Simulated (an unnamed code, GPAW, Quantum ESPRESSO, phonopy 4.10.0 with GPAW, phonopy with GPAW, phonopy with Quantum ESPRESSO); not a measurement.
System: LiNb, space group Pm-3m.

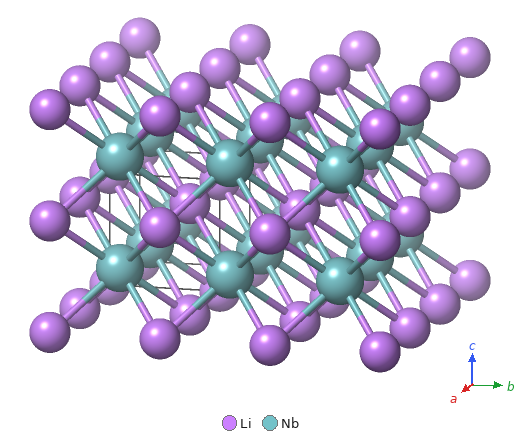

The structure (lithium purple, niobium teal). 3×3×2 cells are drawn. Some periodic images of atoms are drawn too.

The structure is cubic, space group Pm-3m (No. 221). Conventional cell: a = 3.066 Å, b = 3.066 Å, c = 3.066 Å, α = 90.00°, β = 90.00°, γ = 90.00°. Nearest to Li lie 8 Nb at 2.65 Å. Nb has 8 Li at 2.65 Å nearest. Farther neighbours are not listed.

```xyz
2
Lattice="3.0656 0.0000 0.0000 0.0000 3.0656 0.0000 0.0000 0.0000 3.0656" Properties=species:S:1:pos:R:3 pbc="T T T"
Li    0.0000    0.0000    0.0000
Nb    1.5328    1.5328    1.5328
```

Computed with phonopy 4.10.0 with GPAW 26.7.0: DFT LDA, scalar-relativistic, plane waves, GPAW PAW setups. Run with cutoff 650 eV, smearing width 0.1 eV, 14×14×14 k-mesh, own relaxed cell on, 1×1×1 supercell, displacement 0.01 Å, n displaced cells 2.

No LO-TO term; unit eigenvectors of the mass-weighted matrix.

**Question.** Give the vibrational modes at Γ at this level of theory.

2 atoms give 6 modes, of which three are translations at zero and 3 are optical. In the optical mode the centre of mass rests, so Li takes the share M(Nb)/(M(Li) + M(Nb)) = 93 % of the kinetic energy. The highest mode in this list at Γ lies at 487.3 cm⁻¹.

Modes at Γ, with each element's share of the kinetic energy:

| mode | frequency (cm⁻¹) | symmetry | Li % | Nb % |
| --- | --- | --- | --- | --- |
| 1 | 0.0 | T1u | 7 | 93 |
| 2 | 0.0 | T1u | 7 | 93 |
| 3 | 0.0 | T1u | 7 | 93 |
| 4 | 487.3 | T1u | 93 | 7 |
| 5 | 487.3 | T1u | 93 | 7 |
| 6 | 487.3 | T1u | 93 | 7 |

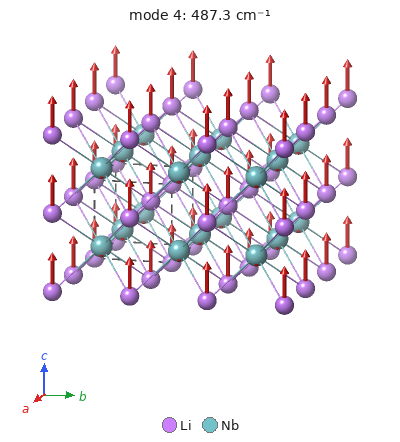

Displacement patterns of mode 4 at Γ; arrows are exaggerated. 3×3×2 cells are drawn.

Measured cost: 70 s on 2 MPI ranks of Arm Neoverse V1, shared host (GPAW, forces on displaced supercells, LDA, LiNb, 2 atoms, k-mesh 14×14×14, supercell 1×1×1).

[Host names and launcher messages were left out of these logs when they were recorded.]

[Logs are printed without paths, hosts, clocks, repeated set-up lines and the standing remarks that a program may print on its own settings, such as how far it seeks lower states.]

[Hosts, paths, dates, database ids (printed as entryN), source tags and the programs' standing remarks are cut or masked in the printed files.]

[This study's Quantum ESPRESSO runs used version 7.5.]
